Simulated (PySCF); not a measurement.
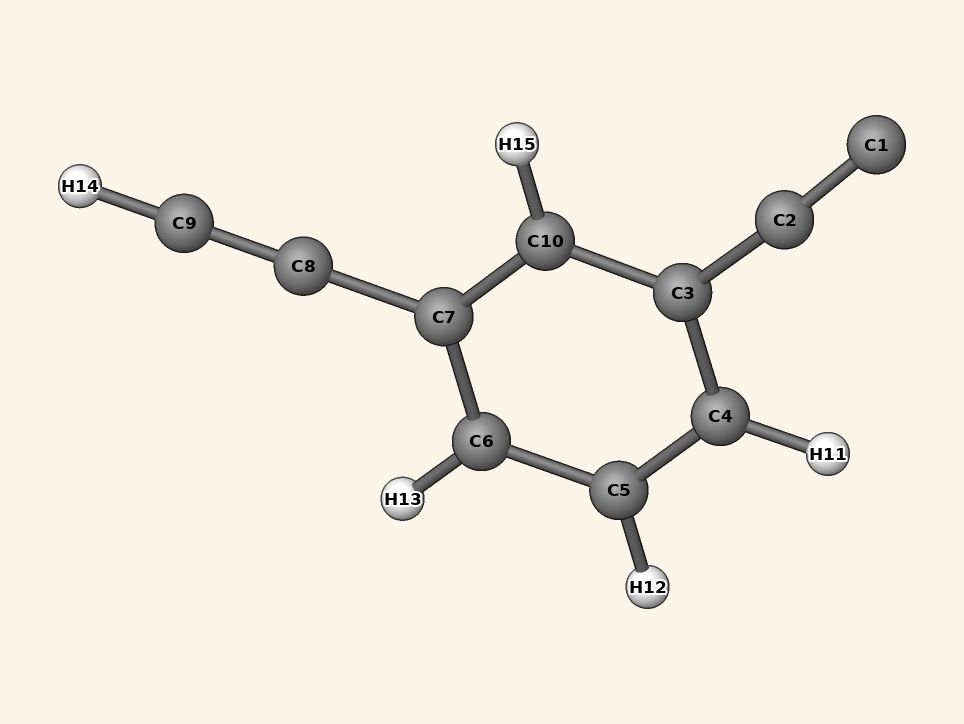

The questions are on Mulliken spin populations. Charge 0, doublet. Computed geometry: GFN2-xTB optimisation. No frequency run is at hand to confirm it as a minimum. Method: UKS B3LYP, pcH-1 on C H, non-relativistic (PySCF 2.14.0).

> Which atom carries the largest spin population?

C1 (0.64 e).

> Which atom has the lowest spin population?

C5, C7 (−0.05 e); a negative value comes from spin polarisation.

Give the Mulliken spin populations atom by atom.

| atom | value (e) |
| --- | --- |
| C1 | 0.64 |
| C2 | 0.18 |
| C3 | −0.01 |
| C4 | 0.10 |
| C5 | −0.05 |
| C6 | 0.12 |
| C7 | −0.05 |
| C8 | 0.01 |
| C9 | −0.02 |
| C10 | 0.09 |
| H11 | 0.00 |
| H12 | 0.00 |
| H13 | −0.01 |
| H14 | 0.00 |
| H15 | 0.00 |

Mulliken values depend strongly on the basis set.

Run time: the PySCF run behind this (15 atoms in its input) took 4.4 min of wall time on one thread of Intel Xeon at 2.5 GHz, with a peak memory of 0.97 GiB. The host was shared with other jobs, which can slow a run.
